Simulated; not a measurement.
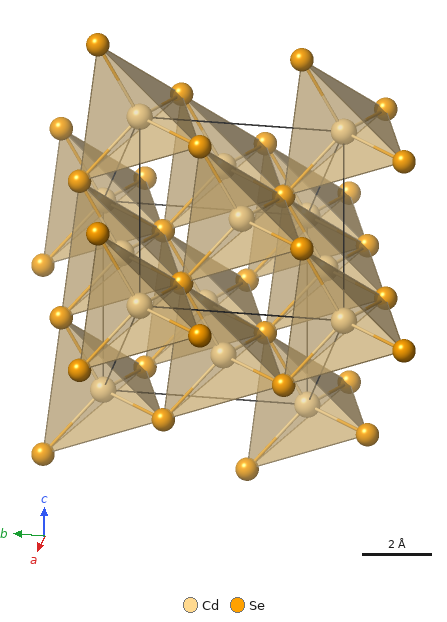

The structure (polyhedral view of the cell 4 times as large as that of the calculation, set on its symmetry axes, seen at an oblique angle; polyhedra are completed across the faces of the cell).

## Run report: CdSe, single-point calculation

CdSe (F-43m, 2 atoms in the cell), computed with DFT HSE06, scalar-relativistic, plane waves, PAW, no spin polarisation (unnamed code).

The structure was built on a prototype by a generator; it need not be a known phase.

Log
```
scf.n_extra_bands = 4 over 18 filled bands (N_el = 36.0): the run solves 22 bands
Engine: dft, x86_64-unknown-linux-gnu
Pseudopotentials: kind: paw
Pseudopotential: Cd, paw, valence charge 20, recommended cutoff 420 eV (normal), Cd.paw
Pseudopotential: Se, paw, valence charge 16, recommended cutoff 420 eV (normal), Se.paw
Functional definition: HSE06
  parameter a = 0.25
  parameter omega = 0.11/bohr
  exchange = pbe_x - a*pbe_x_sr(omega) + a*exact_x_sr(omega)
  correlation = pbe_c
davidson cushion auto → on  (no smearing: the cushion is to keep the highest requested band from converging to the state above it; pin scf.eigensolver.cushion to override)
Crystal: 2 atoms, lattice volume = 56.262 Å³
Basis set: ecut = 420 eV, 1067 PW (Γ)
Bands: 22, of which v1, the nominal top of the filled ones, is band 18 counted from 1 (17 counted from 0)
Symmetry: 24 space group operations
Space group: F-43m (ITA 216), of the structure as read, at distance tolerance 3.8e-5 Å
k-points: 8 of 64 (time reversal used)
Non-local potential: Cd, projectors of the file, l = 0: 3, l = 1: 2, l = 2: 2, l = 3: 1
Non-local potential: Se, projectors of the file, l = 0: 2, l = 1: 2, l = 2: 3, l = 3: 1
PAW form: soft (Blöchl's): semilocal exchange-correlation on the pseudo side does not see the compensation charge
PAW frozen core: Cd, regenerated for the run's functional, and the local potential with it (the file was generated under x = pbe(κ = 0.804, μ = 0.2195149727645171), c = pbe(β = 0.06672455060314922))
PAW frozen core: Se, regenerated for the run's functional, and the local potential with it (the file was generated under x = pbe(κ = 0.804, μ = 0.2195149727645171), c = pbe(β = 0.06672455060314922))
PAW one-centre angular grid: Cd, 590 points (default); XC on 64 Gauss nodes
PAW one-centre angular grid: Se, 590 points (default); XC on 64 Gauss nodes
Initial density: superposition of atomic densities (neutral atoms: chi_scale 0, normalization atom), corrected by the library's trained network
Initial wavefunctions: pseudopotential atomic-orbital guess
Functional: x = pbe(κ = 0.804, μ = 0.2195149727645171), c = pbe(β = 0.06672455060314922), warm-up for x = pbe(κ = 0.804, μ = 0.2195149727645171) + 0.25 (exact − pbe) at short range (hse, ω = 0.20786987370883472 Å⁻¹), c = pbe(β = 0.06672455060314922); HSE06 as pw.x's `hse` composes it (authors' and Libxc's form: `xc: wpbeh`)
SCF iter   1: F=—  HF=-13724.719807 eV  |F-HF|=—  |Δ(HF+E_count)|=         —  Δρ=7.83e-4  dr2=2.26e-4  ethr=1.77e-3  ⟨swp⟩=7.6  Hψ=763  notcnv=0
preconditioner: auto → none  [insulator: Δε(μ)=0.594 eV  Ē_g=12.112 eV  n_scr=14 (ndim 8)  ℏωp=21.0 eV  f_vac=0.202]
iter 2 solved again at ethr=4.41e-8 eV; its pass at ethr=6.27e-7 eV (dr2=1.59e-5 eV) is discarded
SCF iter   2: F=-13724.719914 eV  HF=-13724.719884 eV  |F-HF|=3.01e-5  |Δ(HF+E_count)|=   7.66e-5  Δρ=2.08e-4  dr2=1.58e-5  ethr=4.41e-8  ⟨swp⟩=2.0  Hψ=1082  notcnv=0
SCF 1 stopped early in 2 iterations: F = -13724.719914 eV  dr2 = 1.58e-5
  greatest PAW one-centre occupation: 1.000 electrons in one spin orbital (limit 2), on the Cd atom at site 0 (counted from 0), in its partial waves of l = 0
Initial density: handed on by an earlier stage of this run
Initial wavefunctions: those handed on with the density
Functional: x = pbe(κ = 0.804, μ = 0.2195149727645171) + 0.25 (exact − pbe) at short range (hse, ω = 0.20786987370883472 Å⁻¹), c = pbe(β = 0.06672455060314922); HSE06 as pw.x's `hse` composes it (authors' and Libxc's form: `xc: wpbeh`)
Exchange kernel: α = 0.2500, screened, ω = 0.2079 Å⁻¹, Wigner–Seitz truncation, v(0) = 1035.3315 eV·Å³, q-mesh 4×4×4, nearest image of the exchange supercell L = 17.20 Å, pair-density grid 18×18×18, without the augmentation charges, whose exchange is taken in its separable form by FFT convolution over the k-point mesh (sized by the pseudopotential files, 24×24×24 at the most), smooth part of the exact exchange by density-matrix convolution
Frozen-core exchange: fock
SCF iter   1: F=—  HF=-13730.092854 eV  |F-HF|=—  |Δ(HF+E_count)|=         —  Δρ=6.33e-3  dr2=1.84e-2  ethr=4.40e-7  ⟨swp⟩=6.6  Hψ=833  notcnv=0
preconditioner: auto → none  [insulator: Δε(μ)=1.520 eV  Ē_g=14.068 eV  n_scr=14 (ndim 8)  ℏωp=21.0 eV  f_vac=0.201]
SCF iter   2: F=—  HF=-13730.084014 eV  |F-HF|=—  |Δ(HF+E_count)|=   8.84e-3  Δρ=2.39e-3  dr2=1.81e-3  ethr=4.40e-7  ⟨swp⟩=4.0  Hψ=712  notcnv=0
SCF iter   3: F=—  HF=-13730.092094 eV  |F-HF|=—  |Δ(HF+E_count)|=   8.08e-3  Δρ=1.56e-3  dr2=7.70e-4  ethr=4.40e-7  ⟨swp⟩=4.0  Hψ=671  notcnv=0
SCF iter   4: F=—  HF=-13730.091974 eV  |F-HF|=—  |Δ(HF+E_count)|=   1.20e-4  Δρ=5.18e-4  dr2=9.43e-5  ethr=4.40e-7  ⟨swp⟩=3.0  Hψ=527  notcnv=0
SCF iter   5: F=—  HF=-13730.091971 eV  |F-HF|=—  |Δ(HF+E_count)|=   3.05e-6  Δρ=2.13e-5  dr2=1.70e-5  ethr=1.89e-7  ⟨swp⟩=2.1  Hψ=393  notcnv=0
SCF iter   6: F=-13730.092101 eV  HF=-13730.092107 eV  |F-HF|=6.16e-6  |Δ(HF+E_count)|=   1.36e-4  Δρ=1.35e-4  dr2=9.00e-6  ethr=4.69e-10  ⟨swp⟩=5.0  Hψ=733  notcnv=0
SCF 2 stopped early in 6 iterations: F = -13730.092101 eV  dr2 = 9.00e-6
  greatest PAW one-centre occupation: 1.001 electrons in one spin orbital (limit 2), on the Cd atom at site 0 (counted from 0), in its partial waves of l = 1
hybrid outer 1: dexx = +9.547e-3 eV, tail = 8.13e-5 eV
Exchange kernel: α = 0.2500, screened, ω = 0.2079 Å⁻¹, Wigner–Seitz truncation, v(0) = 1035.3315 eV·Å³, q-mesh 4×4×4, nearest image of the exchange supercell L = 17.20 Å, pair-density grid 18×18×18, without the augmentation charges, whose exchange is taken in its separable form by FFT convolution over the k-point mesh (sized by the pseudopotential files, 24×24×24 at the most), smooth part of the exact exchange by density-matrix convolution
Frozen-core exchange: fock
SCF iter   1: F=—  HF=-13730.092334 eV  |F-HF|=—  |Δ(HF+E_count)|=         —  Δρ=4.89e-5  dr2=6.70e-7  ethr=1.13e-6  ⟨swp⟩=2.5  Hψ=397  notcnv=0
preconditioner: auto → none  [insulator: Δε(μ)=1.563 eV  Ē_g=14.009 eV  n_scr=14 (ndim 8)  ℏωp=21.0 eV  f_vac=0.208]
SCF iter   2: F=—  HF=-13730.092335 eV  |F-HF|=—  |Δ(HF+E_count)|=   6.18e-7  Δρ=1.85e-5  dr2=1.41e-7  ethr=1.63e-9  ⟨swp⟩=4.0  Hψ=693  notcnv=0
SCF iter   3: F=-13730.092335 eV  HF=-13730.092335 eV  |F-HF|=4.47e-8  |Δ(HF+E_count)|=   4.52e-7  Δρ=1.30e-5  dr2=6.21e-8  ethr=1.87e-10  ⟨swp⟩=4.0  Hψ=616  notcnv=0
SCF 3 converged in 3 iterations: F = -13730.092335 eV  dr2 = 6.21e-8
```

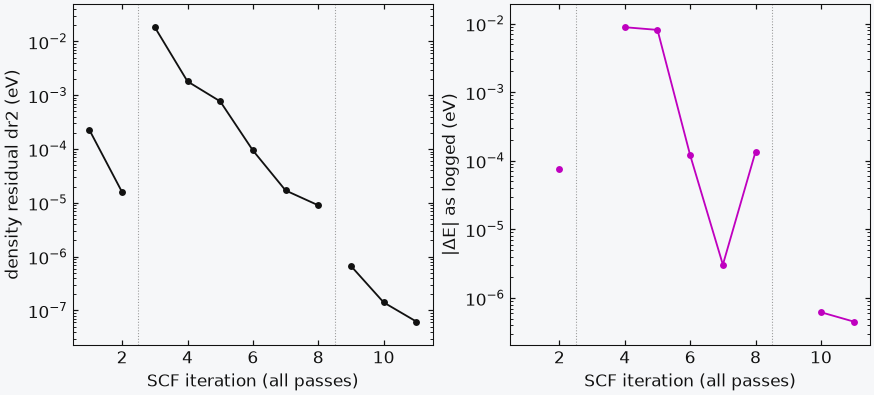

Convergence of the self-consistent field: density residual dr2 and size of the energy change against the SCF iteration. The run starts with a semilocal functional; after that each stretch between dotted lines is one SCF of the hybrid functional between two exact rebuilds of the exchange operator by the outer loop. Early passes are stopped at a loose threshold. The passes take 2, 6 and 3 iterations.

```
hybrid outer 2: dexx = +6.644e-7 eV, tail = 1.68e-7 eV, Δε = 5.68e-3 eV (about 4.30e-4 eV left of the loop's levels)
NSCF: frozen V_eff on 6 k-points
hybrid SCF converged: 2 outer / 9 inner (+2 warm-up), last move |dexx| = 6.64e-7 eV, tail = 1.68e-7 eV
Stability not checked: this state was not tested for a lower state beside it, because the functional holds exact exchange (a hybrid, or Hartree-Fock), whose exchange loop this test does not read (fock_operator; see scf.lower_state_search)
Free energy (F): -13730.092336 eV
Frozen-core exchange: fock
Harris-Foulkes:  -13730.092336 eV  (|F-HF|=4.47e-8)
Internal energy: -13730.092336 eV  (E = F + TS)
E sigma→0 (E₀):  -13730.092336 eV
Fermi energy:    6.908265 eV
--- Per-component energies (eV) ---
  E_band       = -994.377441
  E_kinetic    = 624.421563
  E_local      = -6380.663934  (includes V_loc(G=0)·N_el)
  E_nonlocal   = -562.141922
  E_hartree    = 3037.886477
  E_xc         = -224.815011
  E_vxc        = -254.192872  (∫ρ·V_xc dr)
  E_exx        = -156.669833  (= α·E_x^exact, valence–valence)
  E_paw        = -5898.837151  (= ΣΔE_a)
  E_vpaw       = -184.249664  (= ΣTr[D̂ρ^β])
  E_aug_tail   = -0.000592  (compensation charges beyond the density's cutoff)
  E_ewald      = -4167.598949
  E_core_change = -1.672985  (= ΣΔE_core)
  E_smearing   = -0.000000  (= −TS)
  E_closure    = -0.000000  (closes the sum)
  Σ components = -13730.092336   (vs F -13730.092336, Δ=0.00e0)
--- Band table (eV; the first three rows and the last of 8) ---
  k-point 0: bands = ["-99.8452", "-59.5743", "-59.5743", "-59.5743", "-43.3030", "-43.3030", "-43.3030", "-43.2990", "-43.2990", "-6.7614", "-2.2802", "-2.2802", "-2.2802", "-1.9031", "-1.9031", "6.9083", "6.9083", "6.9083", "8.4713", "13.8815", "13.8815", "13.8815"]
  k-point 1: bands = ["-99.8452", "-59.5743", "-59.5743", "-59.5743", "-43.3030", "-43.3030", "-43.3030", "-43.2990", "-43.2990", "-6.5600", "-2.2261", "-2.2261", "-2.0402", "-1.9017", "-1.9017", "4.1343", "6.4812", "6.4812", "10.1815", "13.8971", "14.4268", "14.4268"]
  k-point 2: bands = ["-99.8453", "-59.5743", "-59.5743", "-59.5742", "-43.3031", "-43.3031", "-43.3031", "-43.2989", "-43.2989", "-6.3589", "-2.1860", "-2.1860", "-1.8827", "-1.8827", "-1.5623", "2.2377", "6.1093", "6.1093", "10.2899", "14.3745", "14.3745", "15.3916"]
  k-point 7: bands = ["-99.8453", "-59.5745", "-59.5743", "-59.5741", "-43.3031", "-43.3031", "-43.3031", "-43.2989", "-43.2989", "-6.2363", "-2.0941", "-2.0879", "-1.9415", "-1.8978", "-1.3491", "2.7061", "4.5016", "4.5760", "12.9972", "13.1425", "14.4816", "15.4500"]
```

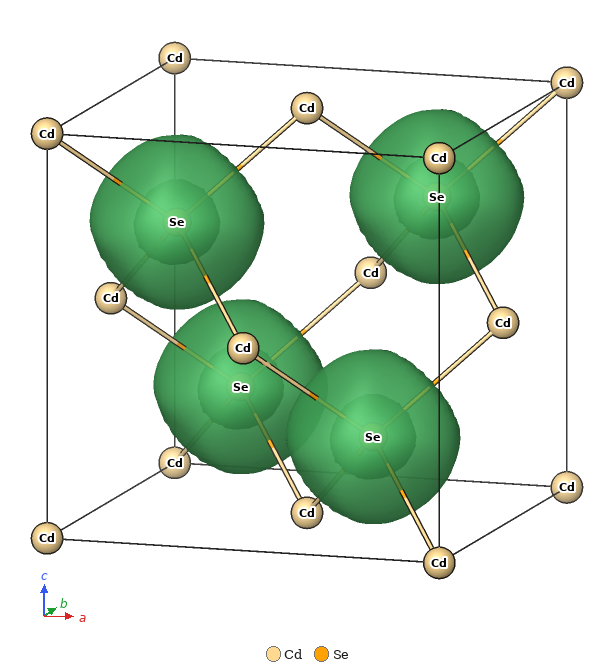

Isosurface of the ELF at 0.7 (green), seen slightly off an axis. Only the valence region is drawn (cores and ρ < 0.01 e/Å³ removed). Sticks mark near contacts. The outline is the cell set on symmetry axes. Profiles from the grid: Cd–Se (2.63 Å): the ELF is about 0.40 at the midpoint. In a PAW calculation such maps are meaningful between the atoms, not at the nuclei.

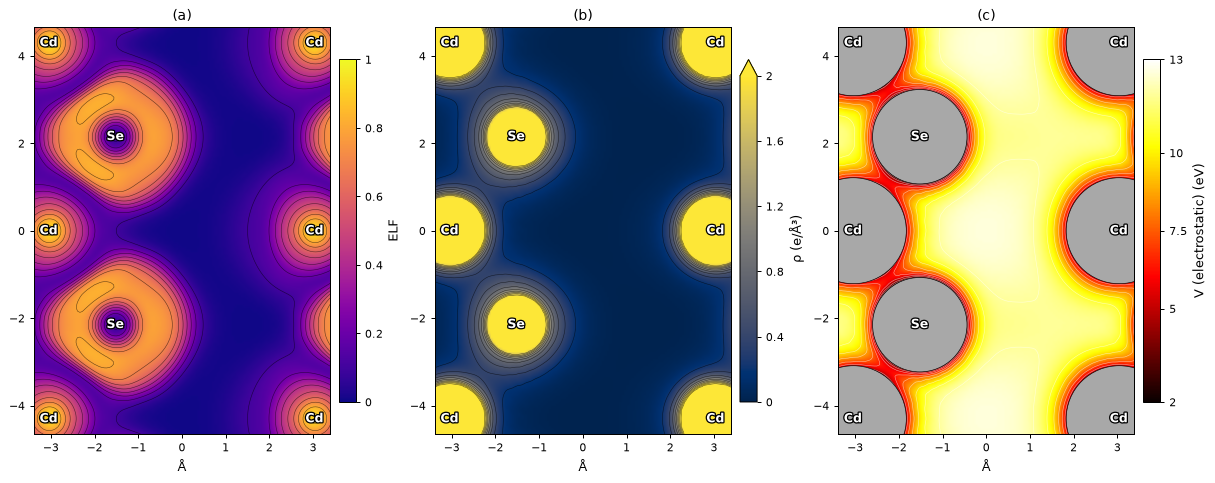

(a) electron localisation function; (b) valence charge density (pseudo); (c) electrostatic potential (local pseudopotential plus Hartree) felt by an electron on the (011) plane of the conventional cell. Grey discs, where drawn, cover atomic cores. The section cuts through Cd and Se sites. Cd–Se (2.63 Å): ρ at the midpoint is about 0.39 e/Å³; the ELF is about 0.40 at the midpoint. Away from the nuclei the density in this plane falls to 0.008 e/Å³ at its lowest. The strong features right at Cd lie inside the PAW spheres (semicore, d or f shells) and say nothing about bonding. Outside the cores the potential energy rises away from the atoms and is highest about 2.6 Å from the nearest atoms; outside the discs it spans about 10 eV, and its zero is arbitrary.

This output came from the following input.

Input
```yaml
crystal:
  lattice:
    - [0.0, 3.0413095994, 3.0413095994]
    - [3.0413095994, 0.0, 3.0413095994]
    - [3.0413095994, 3.0413095994, 0.0]
  atoms:
    - { symbol: Cd, position: [0.0, 0.0, 0.0] }
    - { symbol: Se, position: [0.25, 0.25, 0.25] }
basis:
  ecutwfc: 420
kpoints:
  mp_grid: { grid: [4, 4, 4] }
  band_path:
    path:
      - [0.0, 0.0, 0.0]
      - [-0.5, -0.5, 0.0]
      - [-0.375, -0.375, 0.25]
      - [-0.375, 0.0, 0.375]
      - [0.0, 0.0, 0.5]
      - [-0.5, -0.25, 0.25]
    npoints: 1
hamiltonian:
  xc: hse06
scf:
  occupations: { method: fixed }
  n_extra_bands: 4
output:
  eigenvalues: true
  write_density: true
  write_potential: true
  elf: true
  volumetric_format: npy
```

Run as:
```bash
dft run input.yaml --threads 2 --pin off --max-ram 5120MiB --backend cpu --events-out ev --progress --plain --runs-dir out
```

Results in brief

- outcome: converged
- space group (tolerance 0.01 Å): F-43m (216)
- electrons treated: 36
- free energy: −13730.0923 eV
- Fermi energy: 6.908 eV
- gap on the k-point mesh: 1.56 eV
- gap on the band path: 1.56 eV
- hardware: 2 threads of Intel Xeon @ 2.70GHz, 189 GiB of memory available, shared host
- wall time: 29 s (CPU time 53 s)
- peak memory: 0.88 GiB
